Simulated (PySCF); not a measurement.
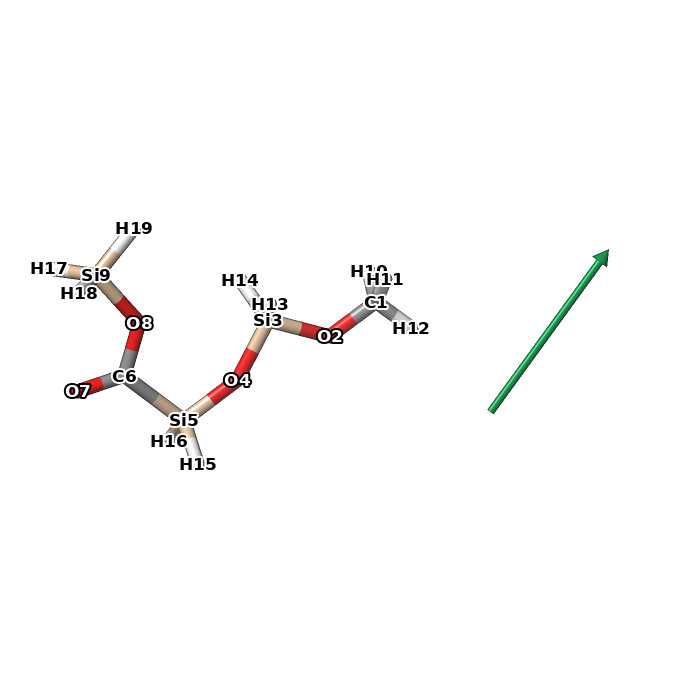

The arrow beside the molecule shows the direction of the dipole moment, from the negative to the positive end (its length means nothing). The geometry was computed by an optimisation with GFN2-xTB. No frequency run is at hand to confirm it as a minimum. Properties computed with PBE0/pcSseg-1, gas phase (PySCF 2.14.0).

Q: How large is the dipole moment?

A: 2.90 D; it points from the side of O7 to the side of H10, H11 (the outermost atoms at the two ends).

The geometry is semi-empirical. Around Si such bond lengths and angles can be off by a tenth of an ångström or more and by several degrees, and values that hang on the shape move with them.

The PBE0/pcSseg-1 NMR shielding run behind this (19 atoms in its input) took 2.8 min of wall time on one thread of Intel Xeon at 2.5 GHz, with a peak memory of 0.99 GiB. The host was shared with other jobs, which can slow a run.
